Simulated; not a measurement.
# InH₂BrO: geometry optimisation

The task: find the minimum of InH₂BrO nearest to the start.

The runs use an electronic-structure code; RKS PBE0-D4/def2-SVP.

**1. Starting geometry**

SMILES `[OH][InH][Br]`, 5 atoms, charge 0, spin multiplicity 1.

Atoms are counted from 1 here; the program's logs count them from 0.

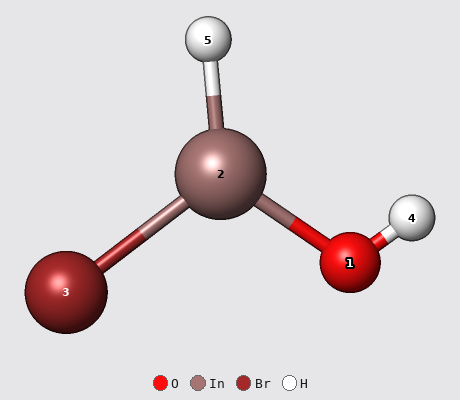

Start geometry, drawn with colours as in the key; atoms are numbered from 1 in the order of the file.

Coordinates:

```xyz
5

O    -1.3448   -0.5609   -0.4329
In    0.4423    0.1912    0.1192
Br    1.7828   -1.6355    1.1717
H    -1.8884    0.1355   -0.8504
H     1.0579    1.7961   -0.0491
```

**2. Relaxation**

input.yaml reads:

```yaml
crystal:
  periodic: [false, false, false]
  atoms:
    - { symbol: O, position_ang: [-1.344815, -0.560939, -0.432858] }
    - { symbol: In, position_ang: [0.442271, 0.191175, 0.119229] }
    - { symbol: Br, position_ang: [1.782832, -1.635516, 1.171674] }
    - { symbol: H, position_ang: [-1.888369, 0.135493, -0.850416] }
    - { symbol: H, position_ang: [1.057881, 1.796088, -0.049129] }
basis:
  gaussian: { orbitals: def2-SVP }
hamiltonian:
  xc: pbe0
  dispersion: d4
output:
  forces: true
relax:
  f_tol: 0.003
  max_steps: 120
```

Run with:

```bash
> dft run input.yaml --threads 1 --pin off --max-ram 2560MiB --backend cpu --events-out ev --progress --plain --runs-dir out
```

The program printed, shortened:

```text
Warning: RAYON_NUM_THREADS=1 ignored (pool sized by the plan → 1); use --threads N
[...]
Functional definition: PBE0
[...]
938 factors; integrals over basis functions are off by at most 3.5e-4 eV
[...]
mean field -77280.66068500 eV, -2840.0118974604 hartree, gradient 4.0e-5 eV, S^2 0.000000; 0 other end points of the search recorded, 0 dependent functions left out
[...]
reference -77280.66071780 eV, -2840.0118986661 hartree; 33, 33 occupied and 49, 49 virtual orbitals, 938 factors
relax step   1: F+E_penalty+E_count = -77280.73782901 eV  Δ(F+E_penalty+E_count) = +0.000e0 eV  max|allowed force component| = 6.970e-1 eV/Å  Δτ_max = 0.0000 Å  (24 SCF iters, accepted)
[...]
relax step   4: F+E_penalty+E_count = -77280.75487522 eV  Δ(F+E_penalty+E_count) = -1.685e-4 eV  max|allowed force component| = 1.380e-2 eV/Å  Δτ_max = 0.0076 Å  (23 SCF iters, accepted)
[...]
relax step   5: F+E_penalty+E_count = -77280.75489789 eV  Δ(F+E_penalty+E_count) = -2.267e-5 eV  max|allowed force component| = 1.452e-3 eV/Å  Δτ_max = 0.0034 Å  (22 SCF iters, accepted)
938 factors; integrals over basis functions are off by at most 3.6e-4 eV
mean field -77280.67730764 eV, -2840.0125083314 hartree, gradient 1.5e-5 eV, S^2 0.000000; 1 other end points of the search recorded, 0 dependent functions left out
[...]
reference -77280.67734038 eV, -2840.0125095345 hartree; 33, 33 occupied and 49, 49 virtual orbitals, 938 factors
Total energy: -77280.75493063 eV, -2840.0153609235 hartree
Atom 0 at    -1.327603    -0.535256    -0.433777 Å, force    -0.000980     0.000428    -0.000528 eV/Å
Atom 1 at     0.443400     0.179568     0.122675 Å, force     0.000501     0.001452    -0.000042 eV/Å
Atom 2 at     1.780946    -1.623819     1.168142 Å, force    -0.000151     0.000366    -0.000205 eV/Å
Atom 3 at    -1.886411     0.132944    -0.847691 Å, force     0.000765    -0.000796     0.000497 eV/Å
Atom 4 at     1.039468     1.772863    -0.050850 Å, force    -0.000135    -0.001449     0.000279 eV/Å
Dipole moment:    -0.133267     0.686387    -0.239344 e Å
```

Wall time 22 s (1 thread of Arm Neoverse V1, shared host); peak memory 0.18 GiB.

Energy and force along the way:

```tsv
step	energy from step 1 (eV)	largest force component (eV/Å)
1	0.0000	0.6970
2	-0.0145	0.1721
3	-0.0169	0.0297
4	-0.0170	0.0138
5	-0.0171	0.0015
```

Bonds that changed most:

```tsv
bond	before (Å)	after (Å)	change (Å)
O1–In2	2.016	1.989	-0.027
In2–Br3	2.498	2.477	-0.022
In2–H5	1.727	1.710	-0.017
O1–H4	0.977	0.964	-0.013
```

**3. Summary of results**

| quantity | value |
| --- | --- |
| energy gained | 0.0171 eV |
| root mean square move | 0.021 Å |
| dipole moment | 3.55 D |

Bond lengths: O1–In2 1.989 Å, O1–H4 0.964 Å, In2–Br3 2.477 Å, In2–H5 1.710 Å. Angles: In2–O1–H4 112.8°, O1–In2–Br3 109.7°, O1–In2–H5 128.1°, Br3–In2–H5 122.2°. No frequencies were computed here.
